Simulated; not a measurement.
# BrClFH5OW: reaction (ligand exchange), part 3 of 4

How high is the barrier for the reaction (ligand exchange)? Relax the two ends, then run a nudged elastic band between them. Meant to form: W1–Br9, H10–F2; to break: W1–F2, H10–Br9. The start is a guess near the saddle point, from which both ends are pulled out.

RKS LDA/def2-SVP. Earlier steps stand in the parts before.

### 5 A restrained relaxation towards end B

Springs on the bonds that form and break draw the guess towards this end; the thresholds are loose.

input.yaml

```yaml
crystal:
  periodic: [false, false, false]
  atoms:
    - { symbol: W, position_ang: [0.0, 0.0, 0.0] }
    - { symbol: F, position_ang: [0.0, 0.0, 2.2] }
    - { symbol: O, position_ang: [1.94, 0.0, 0.0] }
    - { symbol: H, position_ang: [2.2771, -0.9519, -0.0197] }
    - { symbol: H, position_ang: [0.0, 1.72, 0.0] }
    - { symbol: H, position_ang: [-1.72, 0.0, 0.0] }
    - { symbol: Cl, position_ang: [0.0, -2.39, 0.0] }
    - { symbol: H, position_ang: [0.0, 0.0, -1.72] }
    - { symbol: Br, position_ang: [-1.6991, -2.1286, 0.905] }
    - { symbol: H, position_ang: [-0.7756, -0.9717, 2.1051] }
basis:
  gaussian: { orbitals: def2-SVP }
hamiltonian:
  xc: lda
relax:
  f_tol: 0.15
  max_steps: 25
  restrain:
    - { distance: [0, 8], at: 2.57, k: 30.0 }
    - { distance: [9, 1], at: 0.92, k: 30.0 }
    - { distance: [0, 1], at: 3.05, k: 30.0 }
    - { distance: [9, 8], at: 2.75, k: 30.0 }
```

Launch:

```sh
$ dft run input.yaml --threads 4 --pin off --max-ram 5120MiB --backend cpu --events-out ev --progress --plain --runs-dir out
```

Standard output:

```text
Warning: RAYON_NUM_THREADS=4 ignored (pool sized by the plan → 4); use --threads N
The last accepted step is kept in <dir> (removed where the run ends without a failure and the disk answers)
Engine: dft, aarch64-unknown-linux-gnu
Functional definition: SPW92
  exchange = slater_x
  correlation = pw_c
1428 factors; their error is unknown
mean field evaluation 1: about -89024.8850 eV, gradient 8.5e1 eV
mean field evaluation 2: about -88633.9831 eV, gradient 3.5e2 eV
mean field evaluation 4: about -88975.5407 eV, gradient 1.8e2 eV
mean field evaluation 8: about -89043.2015 eV, gradient 1.4e1 eV
mean field evaluation 16: about -89043.9570 eV, gradient 8.2e-5 eV
mean field evaluation 32: about -89043.8034 eV, gradient 6.3e0 eV
mean field -89043.95696605 eV, -3272.3050623406 hartree, gradient 3.0e-5 eV, S^2 0.000000; 5 other end points of the search recorded, 0 dependent functions left out
[... from here on, the SCF cycles and remarks between the steps are left out, and one step in 2 is shown ...]
relax step   1: F+E_penalty+E_count = -89043.95696605 eV  Δ(F+E_penalty+E_count) = +0.000e0 eV  max|allowed force component| = 9.869e0 eV/Å  E_restraint = 24.48432150 eV  max|allowed force component, restraints' pulls added| = 2.510e1 eV/Å  Δτ_max = 0.0000 Å  (243 SCF iters, accepted)
relax step   2: F+E_penalty+E_count = -89045.68626672 eV  Δ(F+E_penalty+E_count) = -1.729e0 eV  max|allowed force component| = 7.361e0 eV/Å  E_restraint = 10.97417020 eV  max|allowed force component, restraints' pulls added| = 1.514e1 eV/Å  Δτ_max = 0.1934 Å  (95 SCF iters, accepted)
relax step   4: F+E_penalty+E_count = -89049.09678185 eV  Δ(F+E_penalty+E_count) = -2.108e0 eV  max|allowed force component| = 4.324e0 eV/Å  E_restraint = 0.25494327 eV  max|allowed force component, restraints' pulls added| = 4.324e0 eV/Å  Δτ_max = 0.1950 Å  (54 SCF iters, accepted)
relax step   6: F+E_penalty+E_count = -89051.30176246 eV  Δ(F+E_penalty+E_count) = -7.642e-1 eV  max|allowed force component| = 8.648e-1 eV/Å  E_restraint = 0.00868018 eV  max|allowed force component, restraints' pulls added| = 8.648e-1 eV/Å  Δτ_max = 0.1950 Å  (40 SCF iters, accepted)
relax step   8: F+E_penalty+E_count = -89051.73148444 eV  Δ(F+E_penalty+E_count) = -1.522e-1 eV  max|allowed force component| = 1.054e0 eV/Å  E_restraint = 0.01247410 eV  max|allowed force component, restraints' pulls added| = 7.384e-1 eV/Å  Δτ_max = 0.1956 Å  (42 SCF iters, accepted)
relax step  10: F+E_penalty+E_count = -89052.19004713 eV  Δ(F+E_penalty+E_count) = -2.533e-1 eV  max|allowed force component| = 1.308e0 eV/Å  E_restraint = 0.02390707 eV  max|allowed force component, restraints' pulls added| = 8.481e-1 eV/Å  Δτ_max = 0.1964 Å  (39 SCF iters, accepted)
relax step  12: F+E_penalty+E_count = -89052.61357444 eV  Δ(F+E_penalty+E_count) = -1.873e-1 eV  max|allowed force component| = 1.076e0 eV/Å  E_restraint = 0.04042202 eV  max|allowed force component, restraints' pulls added| = 1.259e0 eV/Å  Δτ_max = 0.1986 Å  (38 SCF iters, accepted)
relax step  14: F+E_penalty+E_count = -89052.88402020 eV  Δ(F+E_penalty+E_count) = -7.384e-2 eV  max|allowed force component| = 1.313e0 eV/Å  E_restraint = 0.03277657 eV  max|allowed force component, restraints' pulls added| = 1.409e0 eV/Å  Δτ_max = 0.1950 Å  (37 SCF iters, accepted)
relax step  16: F+E_penalty+E_count = -89052.98402633 eV  Δ(F+E_penalty+E_count) = -4.607e-2 eV  max|allowed force component| = 1.238e0 eV/Å  E_restraint = 0.02676202 eV  max|allowed force component, restraints' pulls added| = 7.097e-1 eV/Å  Δτ_max = 0.2000 Å  (38 SCF iters, accepted)
relax step  18: F+E_penalty+E_count = -89052.99479713 eV  Δ(F+E_penalty+E_count) = +3.908e-2 eV  max|allowed force component| = 2.509e0 eV/Å  E_restraint = 0.12037826 eV  max|allowed force component, restraints' pulls added| = 5.021e0 eV/Å  Δτ_max = 0.1923 Å  (39 SCF iters, rejected (line search))
relax step  20: F+E_penalty+E_count = -89053.11281572 eV  Δ(F+E_penalty+E_count) = -3.093e-2 eV  max|allowed force component| = 8.485e-1 eV/Å  E_restraint = 0.02331636 eV  max|allowed force component, restraints' pulls added| = 3.292e-1 eV/Å  Δτ_max = 0.1000 Å  (32 SCF iters, accepted)
relax step  22: F+E_penalty+E_count = -89053.16191667 eV  Δ(F+E_penalty+E_count) = -3.035e-2 eV  max|allowed force component| = 1.000e0 eV/Å  E_restraint = 0.02017723 eV  max|allowed force component, restraints' pulls added| = 4.490e-1 eV/Å  Δτ_max = 0.2000 Å  (38 SCF iters, accepted)
relax step  24: F+E_penalty+E_count = -89053.14524364 eV  Δ(F+E_penalty+E_count) = +3.862e-2 eV  max|allowed force component| = 2.183e0 eV/Å  E_restraint = 0.10150662 eV  max|allowed force component, restraints' pulls added| = 4.395e0 eV/Å  Δτ_max = 0.1950 Å  (38 SCF iters, rejected (line search))
relax step  25: F+E_penalty+E_count = -89053.20479340 eV  Δ(F+E_penalty+E_count) = -2.093e-2 eV  max|allowed force component| = 8.675e-1 eV/Å  E_restraint = 0.02180763 eV  max|allowed force component, restraints' pulls added| = 2.565e-1 eV/Å  Δτ_max = 0.0975 Å  (39 SCF iters, accepted)
  distance W 0 - Br 8 = 2.5438 Å
  distance H 9 - F 1 = 0.9393 Å
  distance W 0 - F 1 = 3.0313 Å
  distance H 9 - Br 8 = 2.7430 Å
[...]
this run last wrote the structure of step 25 to <dir>
Error: geometry relaxation did not converge after 25 steps: max|allowed force component| = 8.67e-1 eV/Å without the restraints, 2.57e-1 eV/Å with the forces of `relax.restrain` added, the figure compared with `relax.f_tol` (threshold 1.5e-1). Raise `relax.max_steps` over both its present limit and 25, loosen `relax.f_tol`, or start from a geometry closer to equilibrium; or lower a very stiff `relax.restrain[].k`, which can take fewer steps but ends farther from `at`. Where this run's directory can be resumed (`checkpoint.write`), a resume goes on for up to `relax.max_steps` more
```

Run time: 70 s. Hardware: 4 threads of Arm Neoverse N1, shared host; peak memory 0.33 GiB.

The steps of the relaxation:

```csv
step,energy from step 1 (eV),largest force component (eV/Å)
1,0.0000,9.8691
2,-1.7293,7.3608
3,-3.0317,6.8459
4,-5.1398,4.3242
5,-6.5806,1.7070
6,-7.3448,0.8648
7,-7.6223,1.0974
8,-7.7745,1.0538
9,-7.9798,1.2946
10,-8.2331,1.3083
11,-8.4693,0.9701
12,-8.6566,1.0758
13,-8.8532,1.1472
14,-8.9271,1.3126
15,-8.9810,1.3808
16,-9.0271,1.2375
17,-9.0769,1.1182
18x,-9.0378,2.5087
19,-9.1249,0.8714
20,-9.1558,0.8485
21,-9.1746,1.0006
22,-9.2050,1.0001
23,-9.2269,1.0688
24x,-9.1883,2.1830
25,-9.2478,0.8675
```

Step 1 is the start. 2 steps were tried and not accepted (marked x). Energies and forces in the table leave out the springs, which the log lists apart; the run stops on the force with the springs' pull added. It did not converge within 25 steps.

At the last step: Bond lengths: W1–O3 1.810 Å, O3–H4 0.983 Å, W1–H5 1.705 Å, W1–H6 1.697 Å, W1–Cl7 2.329 Å, W1–H8 1.674 Å, W1–Br9 2.544 Å, F2–H10 0.939 Å. Angles (14 of 16 angles, heavy atoms first): O3–W1–Cl7 108.2°, O3–W1–Br9 153.0°, Cl7–W1–Br9 86.0°, W1–O3–H4 142.5°, O3–W1–H5 95.8°, O3–W1–H6 84.6°, O3–W1–H8 98.3°, H5–W1–Cl7 148.4°, H5–W1–Br9 81.2°, H6–W1–Cl7 146.1°, H6–W1–Br9 71.8°, Cl7–W1–H8 91.5°, H8–W1–Br9 104.4°, H5–W1–H6 54.0°.

Pairs that crossed the distance rule for bonds on the way: came closer F2–H10; moved apart W1–F2, Cl7–Br9.

### 6 End point B

It starts where the restrained run ended.

input.yaml

```yaml
crystal:
  periodic: [false, false, false]
  atoms:
    - { symbol: W, position_ang: [0.013454, -0.627828, -0.267955] }
    - { symbol: F, position_ang: [0.237427, -0.830425, 2.748297] }
    - { symbol: O, position_ang: [1.661131, 0.068056, 0.010661] }
    - { symbol: H, position_ang: [2.19303, 0.577896, 0.661447] }
    - { symbol: H, position_ang: [-0.675298, 0.801896, -0.89069] }
    - { symbol: H, position_ang: [-0.526847, 0.698977, 0.641809] }
    - { symbol: Cl, position_ang: [0.212589, -2.945591, -0.377008] }
    - { symbol: H, position_ang: [-0.019897, -0.507254, -1.937129] }
    - { symbol: Br, position_ang: [-2.409438, -1.045911, 0.384689] }
    - { symbol: H, position_ang: [-0.663751, -0.912017, 2.496279] }
basis:
  gaussian: { orbitals: def2-SVP }
hamiltonian:
  xc: lda
relax:
  f_tol: 0.03
  max_steps: 50
```

Launch:

```sh
$ dft run input.yaml --threads 4 --pin off --max-ram 5120MiB --backend cpu --events-out ev --progress --plain --runs-dir out
```

Standard output, shortened:

```text
Warning: RAYON_NUM_THREADS=4 ignored (pool sized by the plan → 4); use --threads N
[...]
[... 1 set-up line as earlier in the session ...]
[...]
1428 factors; their error is unknown
[...]
mean field -89053.20480832 eV, -3272.6449142756 hartree, gradient 2.0e-5 eV, S^2 0.000000; 0 other end points of the search recorded, 0 dependent functions left out
[...]
reference -89053.20487128 eV, -3272.6449165892 hartree; 44, 44 occupied and 91, 91 virtual orbitals, 1428 factors
[...]
Atom 5 at    -0.455358     0.856946     0.663221 Å, force    -0.003958    -0.009701    -0.000040 eV/Å
Atom 6 at     0.145344    -2.916996    -0.215200 Å, force    -0.009193     0.002754    -0.001081 eV/Å
Atom 7 at     0.056746    -0.631374    -1.778250 Å, force    -0.000701    -0.002105    -0.006418 eV/Å
Atom 8 at    -2.338077    -0.904778     0.659110 Å, force    -0.003318    -0.003869    -0.000036 eV/Å
Atom 9 at    -0.813312    -1.112634     2.242419 Å, force     0.013283     0.001364     0.001921 eV/Å
Dipole moment:     0.449909     0.528577     0.329403 e Å
```

Run time: 29 s. Hardware: 4 threads of Arm Neoverse N1, shared host; peak memory 0.21 GiB.

Step by step:

```csv
step,energy from step 1 (eV),largest force component (eV/Å)
1,0.0000,0.8674
2,-0.1467,0.7705
3,-0.2619,0.4974
4,-0.3112,0.4824
5,-0.3181,0.4064
6,-0.3299,0.3072
7,-0.3312,0.1239
8,-0.3355,0.0718
9,-0.3366,0.0905
10,-0.3369,0.0582
11,-0.3374,0.0133
```

Step 1 is the start.

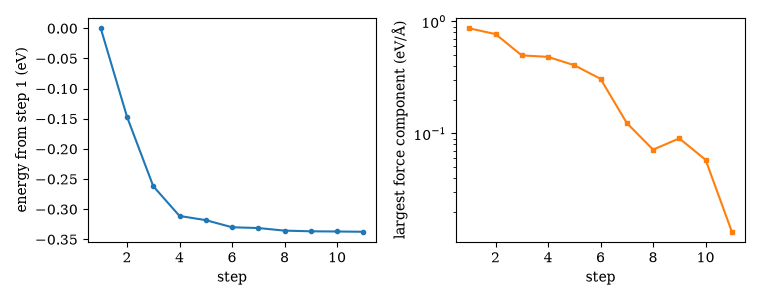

How energy and force went from step to step.

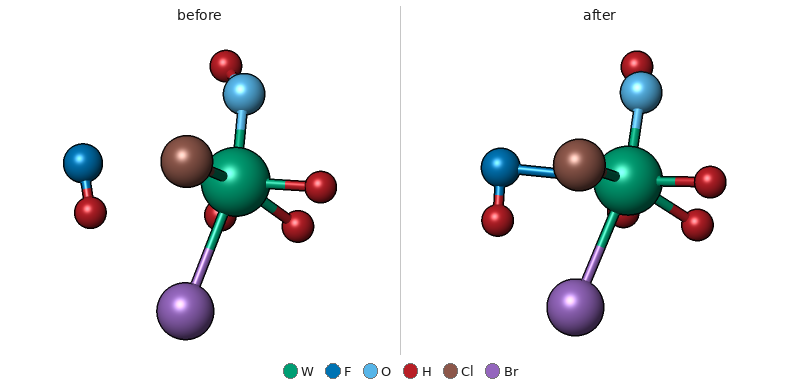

The structure before (left) and after (right), drawn at the same scale.

After: Bond lengths: W1–F2 2.414 Å, W1–O3 1.812 Å, O3–H4 0.979 Å, W1–H5 1.691 Å, W1–H6 1.705 Å, W1–Cl7 2.332 Å, W1–H8 1.685 Å, W1–Br9 2.506 Å, F2–H10 0.972 Å. Angles (14 of 23 angles, heavy atoms first): F2–W1–O3 85.8°, F2–W1–Cl7 81.6°, F2–W1–Br9 74.3°, O3–W1–Cl7 110.3°, O3–W1–Br9 152.1°, Cl7–W1–Br9 86.4°, W1–F2–H10 86.0°, F2–W1–H5 130.6°, F2–W1–H6 75.2°, F2–W1–H8 166.8°, O3–W1–H5 97.1°, O3–W1–H6 83.5°, O3–W1–H8 95.7°, H5–W1–Cl7 139.8°.

Pairs that crossed the distance rule for bonds on the way: came closer W1–F2.

[end of part 3 of 4]
